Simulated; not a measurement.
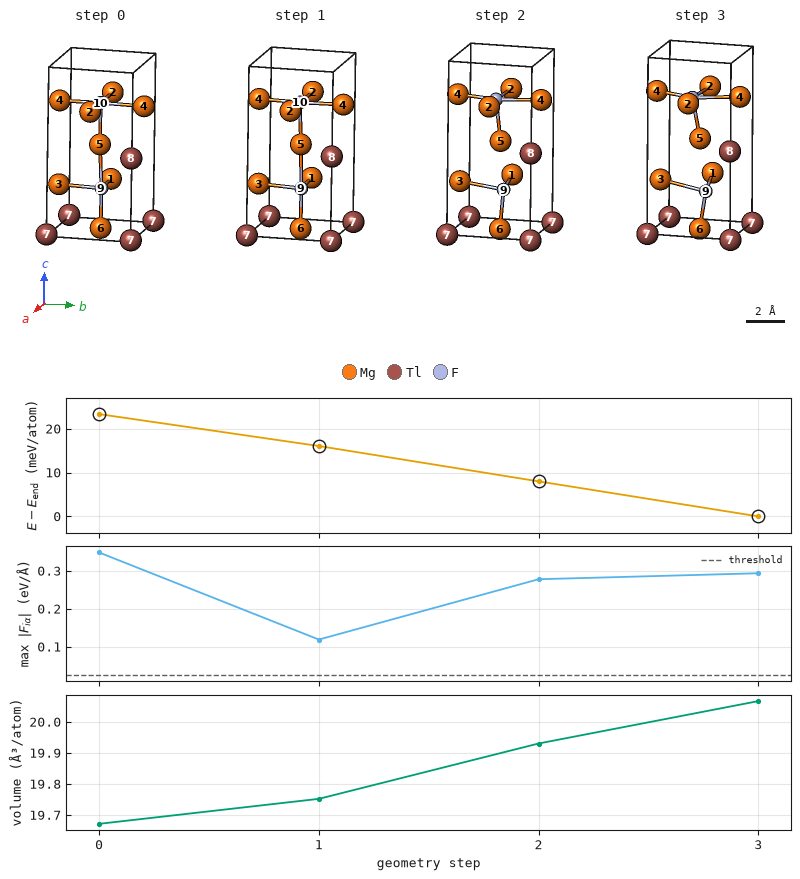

Frames of a relaxation of solid Mg3TlF (a generated structure, set up in P1) (coarse preliminary run), marked on the history of the run. Style: ball-and-stick. Shown: the cell of the calculation, slightly off an axis.

Theory: DFT PBE, scalar-relativistic, plane waves, PAW. (plane-wave cutoff 420 eV; k-point mesh 6 × 6 × 4; occupations gaussian; smearing width 0.2 eV; no spin polarisation; cell and atoms relaxed; force threshold 0.025 eV/Å; at most 60 steps)

Describe the path.

Answer. The run was cut off at its time limit before the relaxation converged, so the last structure is only a point on the way. F9 moves most relative to the cell: 0.43 Å along [−1 3 −2]. By element the largest moves are F 0.43 Å, Mg 0.27 Å, Tl 0.12 Å. The drawn cell changes as follows: a 4.552 → 4.485 Å (−1.5 %), b 4.682 → 4.615 Å (−1.4 %), c 9.244 → 9.696 Å (+4.9 %), α 90.3° → 90.4°, β 93.1° → 89.9°, γ 90.5° → 90.1°; the volume changes by +2.0 %. Among the contacts that change: Mg5–F9 2.369 → 2.914 Å, Mg4–F10 2.268 → 2.023 Å, Mg3–F9 2.361 → 2.589 Å, Mg3–F9 (another image) 2.322 → 2.118 Å. Bond angles that change, for instance: F9–Mg1–F9 174.7° → 151.0°, Mg1–F9–Mg1 174.7° → 151.0°, Mg3–F9–Mg6 91.9° → 110.8°. The space group stays P1 (No. 1). The energy falls by 23.3 meV per atom in 3 geometry steps. The largest force component goes from 0.35 to 0.29 eV/Å. Pressure: 0.36 GPa at the start and 0.16 GPa at the end. From step 0 to 1: Tl8 moves most (0.09 Å), volume +0.4 %, energy −7.3 meV per atom. From step 1 to 2: F9 moves most (0.20 Å), volume +0.9 %, energy −8.1 meV per atom. From step 2 to 3: F9 moves most (0.20 Å), volume +0.7 %, energy −8.0 meV per atom.

```
step  E − E(0), meV/atom  largest force component, eV/Å  pressure, GPa  volume, Å³/atom
   0                0.00                         0.3484           0.36           19.672
   1               -7.28                         0.1190           0.00           19.752
   2              -15.35                         0.2779          -0.14           19.930
   3              -23.34                         0.2937           0.16           20.067
```

Cost: the PBE cell relaxation behind this (10 atoms in its input) was stopped at its time limit after 5.3 min of wall time on one thread of Arm Neoverse V2, with a peak memory of 0.81 GiB. Launch command: `dft run input.yaml --threads 1 --pin off --max-ram 2048MiB --backend cpu --events-out ev --progress --plain --runs-dir out`. The host was shared with other jobs. The program was a development build.
